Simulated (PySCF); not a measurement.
# C5H5FN−: a tour of settings, part 2 of 2

PySCF 2.14.0. Atoms count from 0. The steps go on from the part before.

## 6. Indirect couplings: PBE0/6-31++G**

What the job is given:

```
{"job": {"kind": "j", "xc": "PBE0", "basis": "6-31++G**", "scf": {"guess": "vsap"}}, "charge": -1, "multiplicity": 1}
N      2.574271     1.514304    -0.431935
C      1.972170     0.544400    -0.163904
C      1.292062    -0.503462     0.376710
F      1.913316    -1.799570     0.213623
C     -0.176530    -0.616473     0.329900
C     -1.044136    -0.068072    -0.795924
C     -1.041265     0.586258     0.558859
H     -0.527946    -1.550424     0.765423
H     -0.552000     0.459914    -1.600176
H     -1.935174    -0.605796    -1.100507
H     -0.544681     1.542210     0.647283
H     -1.928889     0.496026     1.174622
```

Method: PBE0/6-31++G** indirect spin-spin coupling, non-relativistic, gas phase.

The program printed:

```text
final grid: 105496 points
cycle   1  E = -334.8163459327  dE =  1.151e+01  |g| = 4.973e+00  |ddm| = 1.382e+03
cycle   2  E = -297.8428460793  dE =  3.697e+01  |g| = 1.146e+01  |ddm| = 1.377e+03
cycle   3  E = -338.1333299079  dE = -4.029e+01  |g| = 5.799e+00  |ddm| = 2.031e+01
cycle   4  E = -345.4666459617  dE = -7.333e+00  |g| = 2.875e+00  |ddm| = 1.521e+01
cycle   5  E = -347.0515180257  dE = -1.585e+00  |g| = 1.605e+00  |ddm| = 5.919e+00
cycle   6  E = -347.5991067545  dE = -5.476e-01  |g| = 6.366e-01  |ddm| = 4.087e+00
cycle   7  E = -347.6701910936  dE = -7.108e-02  |g| = 3.758e-01  |ddm| = 1.342e+01
cycle   8  E = -347.6962982606  dE = -2.611e-02  |g| = 1.409e-01  |ddm| = 2.512e+00
cycle   9  E = -347.7011023468  dE = -4.804e-03  |g| = 2.916e-02  |ddm| = 3.598e+00
cycle  10  E = -347.7012735330  dE = -1.712e-04  |g| = 1.495e-02  |ddm| = 3.268e-01
cycle  11  E = -347.7013277236  dE = -5.419e-05  |g| = 3.800e-03  |ddm| = 1.901e-01
cycle  12  E = -347.7013310212  dE = -3.298e-06  |g| = 8.149e-04  |ddm| = 7.832e-02
cycle  13  E = -347.7013312074  dE = -1.862e-07  |g| = 2.963e-04  |ddm| = 1.258e-02
cycle  14  E = -347.7013312367  dE = -2.925e-08  |g| = 8.178e-05  |ddm| = 8.680e-03
cycle  15  E = -347.7013312401  dE = -3.379e-09  |g| = 1.937e-05  |ddm| = 3.440e-03
cycle  16  E = -347.7013312403  dE = -2.123e-10  |g| = 1.241e-05  |ddm| = 7.126e-04
converged SCF energy = -347.7013312403

Indirect spin-spin couplings (Hz)
  i      j    bonds     total        FC       PSO       DSO        SD
  0 N    1 C    1    -15.635   -14.663     2.597    -0.033    -3.535
  0 N    2 C    2      3.108    -1.154     3.816     0.058     0.389
  0 N    3 F    3    -25.431    -8.262   -12.271     0.138    -5.036
  0 N    4 C    3     -0.857    -0.966    -0.010     0.029     0.090
  0 N    5 C    4     -0.336    -0.428     0.078     0.014    -0.000
  0 N    6 C    4     -0.199    -0.191     0.045     0.011    -0.064
  0 N    7 H    4     -0.440    -0.583    -0.071     0.177     0.037
  0 N    9 H    5      0.203     0.096    -0.003     0.121    -0.010
  1 C    2 C    1    110.888   114.347    -3.786     0.328         -
  1 C    3 F    2      8.664    12.149    -3.473     0.042    -0.054
  1 C    4 C    2      4.326     4.253     0.038     0.036         -
  1 C    5 C    3      2.698     2.646     0.020     0.032         -
  1 C    6 C    3     -0.110    -0.141    -0.002     0.033         -
  1 C    7 H    3      4.265     4.350     0.312    -0.397         -
  1 C    9 H    4     -0.151    -0.104     0.208    -0.255         -
  2 C    3 F    1   -177.052  -277.429    69.443     0.962    29.973
  2 C    4 C    1     88.474    89.757    -1.602     0.319         -
  2 C    5 C    2     -1.792    -1.653    -0.145     0.007         -
  2 C    6 C    2     11.370    11.314     0.034     0.022         -
  2 C    7 H    2     -8.886    -8.554    -0.360     0.028         -
  2 C    8 H    3      3.841     3.802    -0.066     0.105         -
  2 C    9 H    3     -0.112     0.079     0.148    -0.339         -
  2 C   10 H    3      4.111     3.845     0.082     0.185         -
  2 C   11 H    3      4.057     4.195     0.166    -0.303         -
  3 F    4 C    2     29.035    31.366    -1.959     0.084    -0.456
  3 F    5 C    3     -2.048    -1.811    -0.070    -0.158    -0.008
  3 F    6 C    3     19.835    20.934    -0.950    -0.293     0.144
  3 F    7 H    3      1.219    -0.379     1.904     0.451    -0.756
  3 F    8 H    4      0.671     0.718     0.694    -0.536    -0.205
  3 F    9 H    4      0.936     0.907     0.869    -0.804    -0.036
  3 F   10 H    4     -3.498    -2.861     0.443    -1.105     0.026
  3 F   11 H    4      0.266     0.259     0.985    -1.142     0.164
  4 C    5 C    1     21.609    22.092    -0.705     0.222         -
  4 C    6 C    1     31.169    31.764    -0.820     0.226         -
  4 C    7 H    1    164.541   162.848     0.535     1.158         -
  4 C    8 H    2     -2.074    -2.152     0.267    -0.189         -
  4 C    9 H    2     -1.917    -1.936     0.267    -0.248         -
  4 C   10 H    2     -3.162    -3.230     0.261    -0.192         -
  4 C   11 H    2     -2.562    -2.570     0.266    -0.257         -
  5 C    6 C    1     20.230    20.182    -0.139     0.188         -
  5 C    7 H    2     -0.604    -0.574     0.188    -0.218         -
  5 C    8 H    1    172.745   171.266     0.611     0.868         -
  5 C    9 H    1    156.280   154.426     1.015     0.839         -
  5 C   10 H    2     -2.875    -2.992     0.409    -0.292         -
  5 C   11 H    2     -3.216    -3.340     0.458    -0.335         -
  6 C    7 H    2     -3.864    -3.831     0.214    -0.246         -
  6 C    8 H    2     -2.737    -2.860     0.411    -0.288         -
  6 C    9 H    2     -3.082    -3.218     0.463    -0.327         -
  6 C   10 H    1    170.432   168.955     0.592     0.886         -
  6 C   11 H    1    160.861   159.074     0.936     0.851         -
  7 H    8 H    3      3.229     4.032     1.774    -2.577         -
  7 H    9 H    3      5.973     5.932     0.159    -0.118         -
  7 H   10 H    3      4.484     5.313     1.811    -2.640         -
  7 H   11 H    3      9.755     9.733     0.187    -0.165         -
  8 H    9 H    2     -7.064    -6.486     2.281    -2.859         -
  8 H   10 H    3      8.542     8.452     0.181    -0.091         -
  8 H   11 H    3      3.835     4.638     1.872    -2.675         -
  9 H   10 H    3      4.120     4.924     1.866    -2.671         -
  9 H   11 H    3      8.742     8.736     0.397    -0.391         -
 10 H   11 H    2     -7.943    -7.353     2.241    -2.831         -
```

Run time: 22 s. Hardware: 1 thread of Arm Neoverse V2, shared host.

The basis is not made for couplings: without tight functions at the nuclei these values are rough.

A choice of the couplings up to four bonds, sorted by the number of bonds, with means over like pairs; isotopes 13C, 19F, 1H, 15N:

| pair | bonds | J (Hz) | Fermi contact (Hz) | dihedral (°) |
| --- | --- | --- | --- | --- |
| C2–F3 | 1 | -177.1 | -277.4 | – |
| C5–H8 | 1 | 171.6 | 170.1 | – |
| C4–H7 | 1 | 164.5 | 162.8 | – |
| C5–H9 | 1 | 158.6 | 156.8 | – |
| C1–C2 | 1 | 110.9 | 114.3 | – |
| C2–C4 | 1 | 88.5 | 89.8 | – |
| C4–C5 | 1 | 26.4 | 26.9 | – |
| C5–C6 | 1 | 20.2 | 20.2 | – |
| N0–C1 | 1 | -15.6 | -14.7 | – |
| F3–C4 | 2 | 29.0 | 31.4 | – |
| C2–H7 | 2 | -8.9 | -8.6 | – |
| C1–F3 | 2 | 8.7 | 12.1 | – |
| H8–H9 | 2 | -7.5 | -6.9 | – |
| C2–C5 | 2 | 4.8 | 4.8 | – |
| C1–C4 | 2 | 4.3 | 4.3 | – |
| C5–H11 | 2 | -3.1 | -3.3 | – |
| N0–C2 | 2 | 3.1 | -1.2 | – |
| C5–H10 | 2 | -2.8 | -2.9 | – |
| N0–F3 | 3 | -25.4 | -8.3 | – |
| F3–C5 | 3 | 8.9 | 9.6 | – |
| H9–H11 | 3 | 8.7 | 8.7 | 0 |
| H8–H10 | 3 | 8.5 | 8.5 | 0 |
| H7–H9 | 3 | 7.9 | 7.8 | 0 |
| C1–H7 | 3 | 4.3 | 4.3 | 177 |
| H8–H11 | 3 | 4.0 | 4.8 | 142 |
| C2–H8 | 3 | 4.0 | 3.8 | -2 |
| H7–H8 | 3 | 3.9 | 4.7 | -146 |
| F3–H8 | 4 | -1.4 | -1.1 | – |

The spin-dipole term was solved for some atoms only; pairs without it lack that part.

Quadrupole couplings from the field gradients of the same density:

| atom | isotope | eQq/h (MHz) | η |
| --- | --- | --- | --- |
| N0 | 14N | 3.770 | 0.26 |

Shifts (PBE0/pcSseg-1, unscaled) and these couplings together give the proton spectrum at 400 MHz below.

1H NMR δ 1.94 (ttd, J = 7.9, 3.9, 1.2 Hz, 1H), 0.11 (m, 2H), 0.03 (m, 2H).

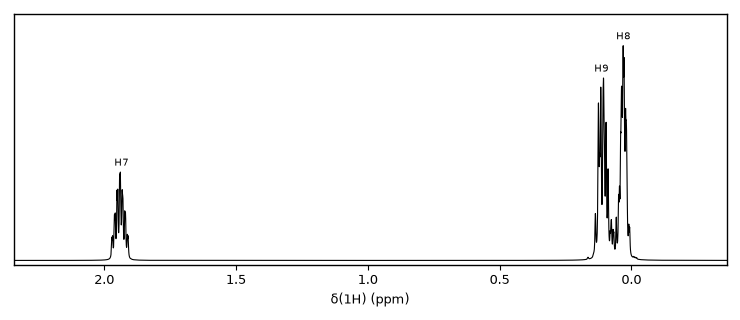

Simulated proton spectrum at 400 MHz, by exact diagonalisation of each spin system; lines 1.2 Hz wide, exchangeable protons uncoupled.

## 7. Comparing the runs: NMR shifts

Isotropic shieldings (ppm) of some atoms, chosen among heavy atoms and hydrogens apart, means over like atoms, with basis size and wall time:

| run | C1 | C2 | C4 | H7 | H9 | N0 | F3 | functions | time |
| --- | --- | --- | --- | --- | --- | --- | --- | --- | --- |
| PBE0/pcSseg-1 | 45.1 | 46.8 | 166.0 | 29.78 | 31.60 | -130.7 | 487.1 | 144 | 12 s |
| HF/pcseg-1 in acetonitrile | 72.1 | 67.0 | 191.1 | 30.64 | 31.57 | -99.9 | 524.0 | 123 | 4.5 s |
| PBE0/6-31G* | 68.8 | 72.0 | 174.8 | 30.53 | 32.29 | -75.6 | 489.2 | 108 | 8.2 s |

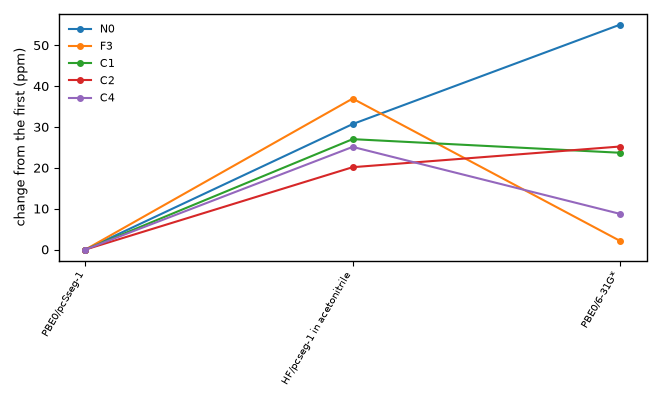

How five of the tabulated atoms move from run to run.

## 8. Outcome

The summary covers parts 1 to 2.

```
                                                               quantity                        value
13C shifts against TMS (PBE0/pcSseg-1, means over atoms taken as alike)  141.8, 140.1, 20.9, 7.0 ppm
 1H shifts against TMS (PBE0/pcSseg-1, means over atoms taken as alike)         1.94, 0.11, 0.03 ppm
                                 15N shifts against NH3 (PBE0/pcSseg-1)                    398.4 ppm
                               19F shifts against CFCl3 (PBE0/pcSseg-1)                   -316.1 ppm
                                        lowest singlet (PBE0/def2-SVPD)  2.79 eV (445 nm), f = 0.004
                               brightest single state of those computed  state 6, 5.19 eV, f = 0.024
                                                         lowest triplet                      2.41 eV
                         largest coupling of the table (PBE0/6-31++G**)     1J(C,F) C2–F3, -177.1 Hz
                                           range of the shielding of N0          -130.7 to -75.6 ppm
```

What this shows: Single values in the summary come from the first run of each kind that ended normally (PBE0/pcSseg-1; PBE0/def2-SVPD; PBE0/6-31++G**), which need not be the best level. At PBE0/pcSseg-1: Shielding is most anisotropic at F3 (span 466 ppm, paramagnetic term 13 ppm). The lowest singlet, at 2.79 eV, is HOMO→LUMO 0.62, HOMO→LUMO+3 0.12 and is weak; of the 6 states computed, the strongest absorption comes from state 6 at 5.19 eV (the last computed, so partners may be missing). State 2 absorbs in the visible (402 nm). The lowest triplet lies 0.38 eV below the lowest singlet (triplets in Tamm-Dancoff, singlets in full TDDFT). The lowest singlet lies above −ε(HOMO); no detachment energy was computed, so the anion's states may not be bound. In the run at PBE0/6-31++G**, the largest coupling of the table is C2–F3, -177.1 Hz, of which the Fermi-contact term gives -277.4 Hz. Couplings across rotatable bonds belong to this one conformer; where others are populated, the observed values are averages. Across the 3 runs the shielding of N0 moves most, between -130.7 (PBE0/pcSseg-1) and -75.6 ppm (PBE0/6-31G*). Couplings from bases without tight functions are rough. At PBE0/pcSseg-1 the HOMO lies above zero (+0.69 eV), as often for anions in the gas phase: self-interaction error lifts it, or the electron is held by the finite basis alone; counter-ions and solvent are missing.
